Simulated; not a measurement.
```sh
dft run in.yaml --threads 4 --pin off --events-out ev --progress --plain --max-ram 9574MiB
```

```yaml
crystal:
  periodic: [false, false, false]
  atoms:
    - {symbol: O, position_ang: [-0.568952, 0.131671, -0.157363]}
    - {symbol: C, position_ang: [0.603652, 0.695673, -0.697843]}
    - {symbol: H, position_ang: [-1.093736, 0.834409, 0.231053]}
    - {symbol: H, position_ang: [1.181587, -0.121643, -1.130313]}
    - {symbol: H, position_ang: [1.222770, 1.184076, 0.064970]}
    - {symbol: H, position_ang: [0.390773, 1.420447, -1.493543]}
basis:
  gaussian: {orbitals: def2-TZVPP}
hamiltonian: {xc: {name: BHLYP}, dispersion: d4}
```

What structure does this define?

Formula CH₄O. The point group is Cs. Coordination: 1 O bent; 1 C tetrahedral.

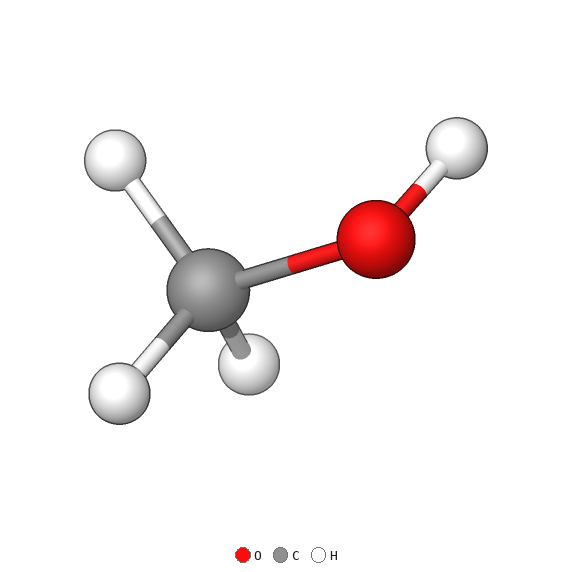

Run time: the BHLYP-D4/def2-TZVPP run behind this (6 atoms in its input) needed 1 s on 4 threads of AMD EPYC. The host was shared with other jobs. The program was a development build.
